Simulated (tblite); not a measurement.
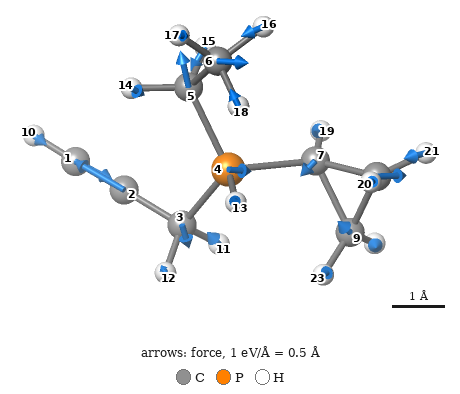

Starting geometry of C8H14P (charge +1) with the computed forces as blue arrows. A ball-and-stick model, seen from a free direction.

Method: tblite, GFN2-xTB geometry optimisation, gas phase. 

> What follows when this structure is relaxed?

It isn't relaxed: the largest force vector, on a C atom, is 2.50 eV/Å. The final displacements have little in common with the starting forces (cosine between the two patterns 0.14). Over 176 geometry steps the energy falls by 68.4 kJ/mol. An H atom moves most after the best rigid fit: 1.78 Å. By element the largest moves are H 1.78 Å, C 1.15 Å, P 0.31 Å. Near-neighbour distances that change, for instance: C–H 1.117 → 1.079 Å, C–P 1.828 → 1.792 Å, C–H 1.129 → 1.095 Å, C–C 1.535 → 1.510 Å. Among the angles between lasting bonds that change: P–C–C 109.8° → 117.5°, P–C–H 115.0° → 108.0°, C–C–H 104.5° → 111.2°. Groups turn about C–P by about 55°, C–C by about 35°, C–P by about 25°. Cost: 1.6 s on 1 thread of Arm Neoverse V1 (shared host).
